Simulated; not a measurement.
**GaH4Cl: molecular dynamics (part 1 of 4)**

The run: molecular dynamics of GaH4Cl. Method and program: RKS PBE0/def2-SVP.

It belongs to a series of runs on one base structure; here: dynamics from the highest image of the converged band. Figures and captions count atoms from 1; the log counts them from 0 in places.

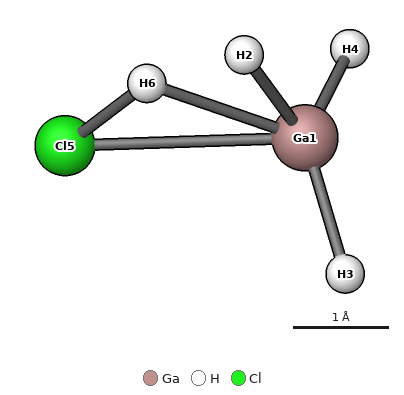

*The input geometry (ball-and-stick view, seen at a tilt; atoms are numbered from 1 in the order of the input). Sticks mark near contacts.*

Bond lengths as drawn: Cl–Ga 2.54 Å, Cl–H 1.48 Å and Ga–H 1.55 to 1.94 Å.

### Input
```yaml
crystal:
  periodic: [false, false, false]
  atoms:
    - { symbol: Ga, position_ang: [0.009537, -0.095887, -0.000107] }
    - { symbol: H, position_ang: [0.017004, 0.054738, 1.67906] }
    - { symbol: H, position_ang: [1.423447, 0.13782, -0.602867] }
    - { symbol: H, position_ang: [-1.422765, 0.063485, -0.583262] }
    - { symbol: Cl, position_ang: [0.075843, -2.436959, 0.971113] }
    - { symbol: H, position_ang: [0.046533, -1.116396, 1.645063] }
basis:
  gaussian: { orbitals: def2-SVP }
hamiltonian:
  xc: pbe0
md:
  timestep: 0.5
  n_steps: 200
  ensemble: nve
  temperature: 100.0
  initial_velocities: maxwell_boltzmann
  seed: 6590
```

Run on 1 thread of Arm Neoverse V1, 24 GiB of memory available, shared host.

Launched with:
```bash
dft run input.yaml --threads 1 --pin off --max-ram 2048MiB --backend cpu --events-out ev --progress --plain --runs-dir out
```

### What the program printed
```
Engine: dft, aarch64-unknown-linux-gnu
Functional definition: PBE0
  parameter a = 0.25
  parameter kappa = 0.804
  parameter beta = 0.06672455060314922
  exchange = (1 - a)*pbe_x(kappa = kappa, mu = beta*pi^2/3) + a*exact_x
  correlation = pbe_c(beta = beta)
733 factors; integrals over basis functions are off by at most 3.0e-4 eV
mean field evaluation 1: about -64942.6592 eV, gradient 2.0e1 eV
mean field evaluation 2: about -64942.6534 eV, gradient 2.3e1 eV
mean field evaluation 4: about -64943.2002 eV, gradient 2.5e-1 eV
mean field evaluation 8: about -64943.1980 eV, gradient 1.2e-2 eV
mean field -64943.19798732 eV, -2386.6185059533 hartree, gradient 6.0e-5 eV, S^2 0.000000; 0 other end points of the search recorded, 0 dependent functions left out
the calculation of the forces begins
reference -64943.19801378 eV, -2386.6185069257 hartree; 26, 26 occupied and 44, 44 virtual orbitals, 733 factors
md step     0: t =     0.00 fs  T =   100.0 K  F+E_penalty+E_count = -64943.19798732 eV  E_kin = 0.051704 eV  conserved = -64943.14628332 eV  (21 SCF iters)
these checks for a lower state are left out or cut short: starts, cluster_reference, orbital_swaps, neighbouring_geometries, increment
733 factors; integrals over basis functions are off by at most 3.0e-4 eV
mean field evaluation 16: about -64943.1977 eV, gradient 5.1e-4 eV
mean field -64943.19769161 eV, -2386.6184950864 hartree, gradient 1.6e-5 eV, S^2 0.000000; 0 other end points of the search recorded, 0 dependent functions left out
the calculation of the forces begins
reference -64943.19771808 eV, -2386.6184960590 hartree; 26, 26 occupied and 44, 44 virtual orbitals, 733 factors
md step     1: t =     0.50 fs  T =    99.4 K  F+E_penalty+E_count = -64943.19769161 eV  E_kin = 0.051410 eV  conserved = -64943.14628118 eV  (21 SCF iters)
[... from here on the SCF iterations and repeated set-up lines of each step are left out, up to the last step ...]
md step     2: t =     1.00 fs  T =    97.0 K  F+E_penalty+E_count = -64943.19644135 eV  E_kin = 0.050167 eV  conserved = -64943.14627419 eV  (22 SCF iters)
md step     3: t =     1.50 fs  T =    93.0 K  F+E_penalty+E_count = -64943.19434304 eV  E_kin = 0.048080 eV  conserved = -64943.14626331 eV  (22 SCF iters)
md step     4: t =     2.00 fs  T =    87.6 K  F+E_penalty+E_count = -64943.19156572 eV  E_kin = 0.045316 eV  conserved = -64943.14624963 eV  (22 SCF iters)
md step     5: t =     2.50 fs  T =    81.4 K  F+E_penalty+E_count = -64943.18832344 eV  E_kin = 0.042089 eV  conserved = -64943.14623449 eV  (22 SCF iters)
md step     6: t =     3.00 fs  T =    74.7 K  F+E_penalty+E_count = -64943.18485334 eV  E_kin = 0.038634 eV  conserved = -64943.14621947 eV  (22 SCF iters)
md step     7: t =     3.50 fs  T =    68.1 K  F+E_penalty+E_count = -64943.18139196 eV  E_kin = 0.035186 eV  conserved = -64943.14620592 eV  (22 SCF iters)
md step     8: t =     4.00 fs  T =    61.8 K  F+E_penalty+E_count = -64943.17815342 eV  E_kin = 0.031958 eV  conserved = -64943.14619497 eV  (21 SCF iters)
md step     9: t =     4.50 fs  T =    56.3 K  F+E_penalty+E_count = -64943.17531148 eV  E_kin = 0.029124 eV  conserved = -64943.14618721 eV  (21 SCF iters)
md step    10: t =     5.00 fs  T =    51.8 K  F+E_penalty+E_count = -64943.17298831 eV  E_kin = 0.026805 eV  conserved = -64943.14618313 eV  (21 SCF iters)
md step    11: t =     5.50 fs  T =    48.5 K  F+E_penalty+E_count = -64943.17124947 eV  E_kin = 0.025067 eV  conserved = -64943.14618255 eV  (22 SCF iters)
md step    12: t =     6.00 fs  T =    46.3 K  F+E_penalty+E_count = -64943.17010620 eV  E_kin = 0.023921 eV  conserved = -64943.14618488 eV  (20 SCF iters)
md step    13: t =     6.50 fs  T =    45.1 K  F+E_penalty+E_count = -64943.16952339 eV  E_kin = 0.023334 eV  conserved = -64943.14618941 eV  (22 SCF iters)
md step    14: t =     7.00 fs  T =    44.9 K  F+E_penalty+E_count = -64943.16943084 eV  E_kin = 0.023236 eV  conserved = -64943.14619533 eV  (21 SCF iters)
md step    15: t =     7.50 fs  T =    45.5 K  F+E_penalty+E_count = -64943.16973591 eV  E_kin = 0.023534 eV  conserved = -64943.14620188 eV  (22 SCF iters)
md step    16: t =     8.00 fs  T =    46.7 K  F+E_penalty+E_count = -64943.17033562 eV  E_kin = 0.024127 eV  conserved = -64943.14620844 eV  (21 SCF iters)
md step    17: t =     8.50 fs  T =    48.2 K  F+E_penalty+E_count = -64943.17112659 eV  E_kin = 0.024912 eV  conserved = -64943.14621464 eV  (22 SCF iters)
md step    18: t =     9.00 fs  T =    49.9 K  F+E_penalty+E_count = -64943.17201172 eV  E_kin = 0.025792 eV  conserved = -64943.14622014 eV  (21 SCF iters)
md step    19: t =     9.50 fs  T =    51.6 K  F+E_penalty+E_count = -64943.17290428 eV  E_kin = 0.026679 eV  conserved = -64943.14622495 eV  (23 SCF iters)
md step    20: t =    10.00 fs  T =    53.2 K  F+E_penalty+E_count = -64943.17372900 eV  E_kin = 0.027500 eV  conserved = -64943.14622938 eV  (21 SCF iters)
md step    21: t =    10.50 fs  T =    54.5 K  F+E_penalty+E_count = -64943.17442026 eV  E_kin = 0.028187 eV  conserved = -64943.14623303 eV  (21 SCF iters)
md step    22: t =    11.00 fs  T =    55.5 K  F+E_penalty+E_count = -64943.17492182 eV  E_kin = 0.028686 eV  conserved = -64943.14623628 eV  (21 SCF iters)
md step    23: t =    11.50 fs  T =    56.0 K  F+E_penalty+E_count = -64943.17518398 eV  E_kin = 0.028945 eV  conserved = -64943.14623924 eV  (22 SCF iters)
md step    24: t =    12.00 fs  T =    55.9 K  F+E_penalty+E_count = -64943.17516257 eV  E_kin = 0.028921 eV  conserved = -64943.14624179 eV  (22 SCF iters)
md step    25: t =    12.50 fs  T =    55.3 K  F+E_penalty+E_count = -64943.17481934 eV  E_kin = 0.028575 eV  conserved = -64943.14624389 eV  (22 SCF iters)
md step    26: t =    13.00 fs  T =    53.9 K  F+E_penalty+E_count = -64943.17412388 eV  E_kin = 0.027878 eV  conserved = -64943.14624568 eV  (22 SCF iters)
md step    27: t =    13.50 fs  T =    51.9 K  F+E_penalty+E_count = -64943.17305530 eV  E_kin = 0.026809 eV  conserved = -64943.14624619 eV  (21 SCF iters)
md step    28: t =    14.00 fs  T =    49.1 K  F+E_penalty+E_count = -64943.17160867 eV  E_kin = 0.025363 eV  conserved = -64943.14624546 eV  (22 SCF iters)
md step    29: t =    14.50 fs  T =    45.6 K  F+E_penalty+E_count = -64943.16979853 eV  E_kin = 0.023555 eV  conserved = -64943.14624316 eV  (20 SCF iters)
md step    30: t =    15.00 fs  T =    41.4 K  F+E_penalty+E_count = -64943.16766400 eV  E_kin = 0.021425 eV  conserved = -64943.14623897 eV  (20 SCF iters)
md step    31: t =    15.50 fs  T =    36.8 K  F+E_penalty+E_count = -64943.16527295 eV  E_kin = 0.019040 eV  conserved = -64943.14623301 eV  (20 SCF iters)
md step    32: t =    16.00 fs  T =    31.9 K  F+E_penalty+E_count = -64943.16272300 eV  E_kin = 0.016498 eV  conserved = -64943.14622522 eV  (20 SCF iters)
md step    33: t =    16.50 fs  T =    26.9 K  F+E_penalty+E_count = -64943.16014078 eV  E_kin = 0.013925 eV  conserved = -64943.14621581 eV  (20 SCF iters)
md step    34: t =    17.00 fs  T =    22.2 K  F+E_penalty+E_count = -64943.15767748 eV  E_kin = 0.011472 eV  conserved = -64943.14620579 eV  (21 SCF iters)
md step    35: t =    17.50 fs  T =    18.0 K  F+E_penalty+E_count = -64943.15549813 eV  E_kin = 0.009303 eV  conserved = -64943.14619533 eV  (21 SCF iters)
md step    36: t =    18.00 fs  T =    14.7 K  F+E_penalty+E_count = -64943.15377075 eV  E_kin = 0.007585 eV  conserved = -64943.14618574 eV  (19 SCF iters)
md step    37: t =    18.50 fs  T =    12.5 K  F+E_penalty+E_count = -64943.15264927 eV  E_kin = 0.006471 eV  conserved = -64943.14617809 eV  (19 SCF iters)
md step    38: t =    19.00 fs  T =    11.8 K  F+E_penalty+E_count = -64943.15225649 eV  E_kin = 0.006083 eV  conserved = -64943.14617339 eV  (19 SCF iters)
md step    39: t =    19.50 fs  T =    12.6 K  F+E_penalty+E_count = -64943.15266781 eV  E_kin = 0.006495 eV  conserved = -64943.14617244 eV  (18 SCF iters)
md step    40: t =    20.00 fs  T =    14.9 K  F+E_penalty+E_count = -64943.15389830 eV  E_kin = 0.007722 eV  conserved = -64943.14617582 eV  (19 SCF iters)
md step    41: t =    20.50 fs  T =    18.8 K  F+E_penalty+E_count = -64943.15589532 eV  E_kin = 0.009712 eV  conserved = -64943.14618335 eV  (19 SCF iters)
md step    42: t =    21.00 fs  T =    23.9 K  F+E_penalty+E_count = -64943.15853909 eV  E_kin = 0.012345 eV  conserved = -64943.14619431 eV  (24 SCF iters)
md step    43: t =    21.50 fs  T =    29.9 K  F+E_penalty+E_count = -64943.16165198 eV  E_kin = 0.015444 eV  conserved = -64943.14620809 eV  (22 SCF iters)
md step    44: t =    22.00 fs  T =    36.3 K  F+E_penalty+E_count = -64943.16501330 eV  E_kin = 0.018790 eV  conserved = -64943.14622290 eV  (21 SCF iters)
md step    45: t =    22.50 fs  T =    42.8 K  F+E_penalty+E_count = -64943.16838331 eV  E_kin = 0.022146 eV  conserved = -64943.14623757 eV  (21 SCF iters)
md step    46: t =    23.00 fs  T =    48.9 K  F+E_penalty+E_count = -64943.17152693 eV  E_kin = 0.025277 eV  conserved = -64943.14625029 eV  (21 SCF iters)
md step    47: t =    23.50 fs  T =    54.1 K  F+E_penalty+E_count = -64943.17423976 eV  E_kin = 0.027980 eV  conserved = -64943.14625970 eV  (21 SCF iters)
md step    48: t =    24.00 fs  T =    58.2 K  F+E_penalty+E_count = -64943.17636971 eV  E_kin = 0.030105 eV  conserved = -64943.14626479 eV  (21 SCF iters)
md step    49: t =    24.50 fs  T =    61.1 K  F+E_penalty+E_count = -64943.17783271 eV  E_kin = 0.031568 eV  conserved = -64943.14626494 eV  (22 SCF iters)
md step    50: t =    25.00 fs  T =    62.6 K  F+E_penalty+E_count = -64943.17862154 eV  E_kin = 0.032361 eV  conserved = -64943.14626038 eV  (21 SCF iters)
md step    51: t =    25.50 fs  T =    63.0 K  F+E_penalty+E_count = -64943.17880528 eV  E_kin = 0.032554 eV  conserved = -64943.14625149 eV  (22 SCF iters)
md step    52: t =    26.00 fs  T =    62.4 K  F+E_penalty+E_count = -64943.17852250 eV  E_kin = 0.032283 eV  conserved = -64943.14623941 eV  (21 SCF iters)
md step    53: t =    26.50 fs  T =    61.4 K  F+E_penalty+E_count = -64943.17796605 eV  E_kin = 0.031741 eV  conserved = -64943.14622480 eV  (22 SCF iters)
md step    54: t =    27.00 fs  T =    60.3 K  F+E_penalty+E_count = -64943.17736590 eV  E_kin = 0.031157 eV  conserved = -64943.14620927 eV  (22 SCF iters)
md step    55: t =    27.50 fs  T =    59.5 K  F+E_penalty+E_count = -64943.17696654 eV  E_kin = 0.030772 eV  conserved = -64943.14619419 eV  (22 SCF iters)
md step    56: t =    28.00 fs  T =    59.6 K  F+E_penalty+E_count = -64943.17700520 eV  E_kin = 0.030824 eV  conserved = -64943.14618099 eV  (21 SCF iters)
md step    57: t =    28.50 fs  T =    61.0 K  F+E_penalty+E_count = -64943.17769019 eV  E_kin = 0.031519 eV  conserved = -64943.14617084 eV  (22 SCF iters)
md step    58: t =    29.00 fs  T =    63.9 K  F+E_penalty+E_count = -64943.17918211 eV  E_kin = 0.033017 eV  conserved = -64943.14616474 eV  (21 SCF iters)
md step    59: t =    29.50 fs  T =    68.5 K  F+E_penalty+E_count = -64943.18157833 eV  E_kin = 0.035415 eV  conserved = -64943.14616371 eV  (20 SCF iters)
md step    60: t =    30.00 fs  T =    74.9 K  F+E_penalty+E_count = -64943.18490040 eV  E_kin = 0.038733 eV  conserved = -64943.14616771 eV  (21 SCF iters)
md step    61: t =    30.50 fs  T =    83.0 K  F+E_penalty+E_count = -64943.18908871 eV  E_kin = 0.042911 eV  conserved = -64943.14617730 eV  (22 SCF iters)
md step    62: t =    31.00 fs  T =    92.5 K  F+E_penalty+E_count = -64943.19399956 eV  E_kin = 0.047807 eV  conserved = -64943.14619224 eV  (23 SCF iters)
md step    63: t =    31.50 fs  T =   102.9 K  F+E_penalty+E_count = -64943.19941022 eV  E_kin = 0.053198 eV  conserved = -64943.14621188 eV  (23 SCF iters)
md step    64: t =    32.00 fs  T =   113.7 K  F+E_penalty+E_count = -64943.20503076 eV  E_kin = 0.058796 eV  conserved = -64943.14623486 eV  (23 SCF iters)
md step    65: t =    32.50 fs  T =   124.3 K  F+E_penalty+E_count = -64943.21052573 eV  E_kin = 0.064266 eV  conserved = -64943.14625935 eV  (23 SCF iters)
md step    66: t =    33.00 fs  T =   134.0 K  F+E_penalty+E_count = -64943.21554608 eV  E_kin = 0.069263 eV  conserved = -64943.14628272 eV  (23 SCF iters)
md step    67: t =    33.50 fs  T =   142.1 K  F+E_penalty+E_count = -64943.21977246 eV  E_kin = 0.073471 eV  conserved = -64943.14630132 eV  (23 SCF iters)
md step    68: t =    34.00 fs  T =   148.3 K  F+E_penalty+E_count = -64943.22296886 eV  E_kin = 0.076657 eV  conserved = -64943.14631144 eV  (23 SCF iters)
md step    69: t =    34.50 fs  T =   152.3 K  F+E_penalty+E_count = -64943.22503816 eV  E_kin = 0.078728 eV  conserved = -64943.14631005 eV  (23 SCF iters)
md step    70: t =    35.00 fs  T =   154.3 K  F+E_penalty+E_count = -64943.22606697 eV  E_kin = 0.079771 eV  conserved = -64943.14629558 eV  (23 SCF iters)
md step    71: t =    35.50 fs  T =   154.9 K  F+E_penalty+E_count = -64943.22634269 eV  E_kin = 0.080074 eV  conserved = -64943.14626909 eV  (23 SCF iters)
md step    72: t =    36.00 fs  T =   154.9 K  F+E_penalty+E_count = -64943.22632634 eV  E_kin = 0.080090 eV  conserved = -64943.14623616 eV  (22 SCF iters)
md step    73: t =    36.50 fs  T =   155.4 K  F+E_penalty+E_count = -64943.22656883 eV  E_kin = 0.080364 eV  conserved = -64943.14620462 eV  (22 SCF iters)
md step    74: t =    37.00 fs  T =   157.4 K  F+E_penalty+E_count = -64943.22758585 eV  E_kin = 0.081403 eV  conserved = -64943.14618243 eV  (22 SCF iters)
md step    75: t =    37.50 fs  T =   161.6 K  F+E_penalty+E_count = -64943.22972626 eV  E_kin = 0.083548 eV  conserved = -64943.14617812 eV  (22 SCF iters)
md step    76: t =    38.00 fs  T =   168.0 K  F+E_penalty+E_count = -64943.23306718 eV  E_kin = 0.086875 eV  conserved = -64943.14619227 eV  (22 SCF iters)
md step    77: t =    38.50 fs  T =   176.3 K  F+E_penalty+E_count = -64943.23739462 eV  E_kin = 0.091174 eV  conserved = -64943.14622080 eV  (24 SCF iters)
md step    78: t =    39.00 fs  T =   185.7 K  F+E_penalty+E_count = -64943.24226818 eV  E_kin = 0.096013 eV  conserved = -64943.14625508 eV  (24 SCF iters)
md step    79: t =    39.50 fs  T =   195.1 K  F+E_penalty+E_count = -64943.24715467 eV  E_kin = 0.100869 eV  conserved = -64943.14628558 eV  (23 SCF iters)
md step    80: t =    40.00 fs  T =   203.6 K  F+E_penalty+E_count = -64943.25157977 eV  E_kin = 0.105276 eV  conserved = -64943.14630424 eV  (23 SCF iters)
md step    81: t =    40.50 fs  T =   210.7 K  F+E_penalty+E_count = -64943.25525092 eV  E_kin = 0.108943 eV  conserved = -64943.14630795 eV  (22 SCF iters)
md step    82: t =    41.00 fs  T =   216.3 K  F+E_penalty+E_count = -64943.25811275 eV  E_kin = 0.111816 eV  conserved = -64943.14629713 eV  (22 SCF iters)
md step    83: t =    41.50 fs  T =   220.6 K  F+E_penalty+E_count = -64943.26033579 eV  E_kin = 0.114060 eV  conserved = -64943.14627625 eV  (24 SCF iters)
md step    84: t =    42.00 fs  T =   224.3 K  F+E_penalty+E_count = -64943.26224894 eV  E_kin = 0.115997 eV  conserved = -64943.14625166 eV  (23 SCF iters)
md step    85: t =    42.50 fs  T =   228.3 K  F+E_penalty+E_count = -64943.26424463 eV  E_kin = 0.118016 eV  conserved = -64943.14622913 eV  (24 SCF iters)
md step    86: t =    43.00 fs  T =   233.0 K  F+E_penalty+E_count = -64943.26668379 eV  E_kin = 0.120470 eV  conserved = -64943.14621369 eV  (23 SCF iters)
md step    87: t =    43.50 fs  T =   239.1 K  F+E_penalty+E_count = -64943.26981520 eV  E_kin = 0.123607 eV  conserved = -64943.14620870 eV  (22 SCF iters)
md step    88: t =    44.00 fs  T =   246.6 K  F+E_penalty+E_count = -64943.27372001 eV  E_kin = 0.127504 eV  conserved = -64943.14621588 eV  (22 SCF iters)
md step    89: t =    44.50 fs  T =   255.4 K  F+E_penalty+E_count = -64943.27828365 eV  E_kin = 0.132048 eV  conserved = -64943.14623527 eV  (22 SCF iters)
md step    90: t =    45.00 fs  T =   264.8 K  F+E_penalty+E_count = -64943.28319711 eV  E_kin = 0.136932 eV  conserved = -64943.14626489 eV  (23 SCF iters)
md step    91: t =    45.50 fs  T =   274.0 K  F+E_penalty+E_count = -64943.28799148 eV  E_kin = 0.141691 eV  conserved = -64943.14630070 eV  (22 SCF iters)
md step    92: t =    46.00 fs  T =   281.9 K  F+E_penalty+E_count = -64943.29210930 eV  E_kin = 0.145773 eV  conserved = -64943.14633651 eV  (22 SCF iters)
md step    93: t =    46.50 fs  T =   287.5 K  F+E_penalty+E_count = -64943.29501235 eV  E_kin = 0.148650 eV  conserved = -64943.14636189 eV  (22 SCF iters)
md step    94: t =    47.00 fs  T =   290.0 K  F+E_penalty+E_count = -64943.29632645 eV  E_kin = 0.149958 eV  conserved = -64943.14636834 eV  (22 SCF iters)
md step    95: t =    47.50 fs  T =   289.4 K  F+E_penalty+E_count = -64943.29598197 eV  E_kin = 0.149633 eV  conserved = -64943.14634892 eV  (23 SCF iters)
md step    96: t =    48.00 fs  T =   286.3 K  F+E_penalty+E_count = -64943.29431617 eV  E_kin = 0.148013 eV  conserved = -64943.14630311 eV  (22 SCF iters)
md step    97: t =    48.50 fs  T =   282.1 K  F+E_penalty+E_count = -64943.29207464 eV  E_kin = 0.145836 eV  conserved = -64943.14623883 eV  (22 SCF iters)
md step    98: t =    49.00 fs  T =   278.7 K  F+E_penalty+E_count = -64943.29027492 eV  E_kin = 0.144101 eV  conserved = -64943.14617343 eV  (22 SCF iters)
md step    99: t =    49.50 fs  T =   278.1 K  F+E_penalty+E_count = -64943.28993688 eV  E_kin = 0.143809 eV  conserved = -64943.14612815 eV  (22 SCF iters)
md step   100: t =    50.00 fs  T =   281.7 K  F+E_penalty+E_count = -64943.29175859 eV  E_kin = 0.145639 eV  conserved = -64943.14611978 eV  (22 SCF iters)
md step   101: t =    50.50 fs  T =   289.6 K  F+E_penalty+E_count = -64943.29586211 eV  E_kin = 0.149709 eV  conserved = -64943.14615292 eV  (22 SCF iters)
md step   102: t =    51.00 fs  T =   300.8 K  F+E_penalty+E_count = -64943.30172476 eV  E_kin = 0.155507 eV  conserved = -64943.14621811 eV  (22 SCF iters)
md step   103: t =    51.50 fs  T =   313.4 K  F+E_penalty+E_count = -64943.30833151 eV  E_kin = 0.162037 eV  conserved = -64943.14629454 eV  (22 SCF iters)
md step   104: t =    52.00 fs  T =   325.2 K  F+E_penalty+E_count = -64943.31449155 eV  E_kin = 0.168132 eV  conserved = -64943.14635999 eV  (23 SCF iters)
md step   105: t =    52.50 fs  T =   334.2 K  F+E_penalty+E_count = -64943.31918510 eV  E_kin = 0.172788 eV  conserved = -64943.14639690 eV  (22 SCF iters)
md step   106: t =    53.00 fs  T =   339.3 K  F+E_penalty+E_count = -64943.32182655 eV  E_kin = 0.175426 eV  conserved = -64943.14640096 eV  (22 SCF iters)
md step   107: t =    53.50 fs  T =   340.4 K  F+E_penalty+E_count = -64943.32236031 eV  E_kin = 0.175985 eV  conserved = -64943.14637490 eV  (23 SCF iters)
```

The PBE0/def2-SVP dynamics run behind this (6 atoms in its input) took 6.8 min of wall time on one thread of Arm Neoverse V1. The machine was shared, and the program was a development build.
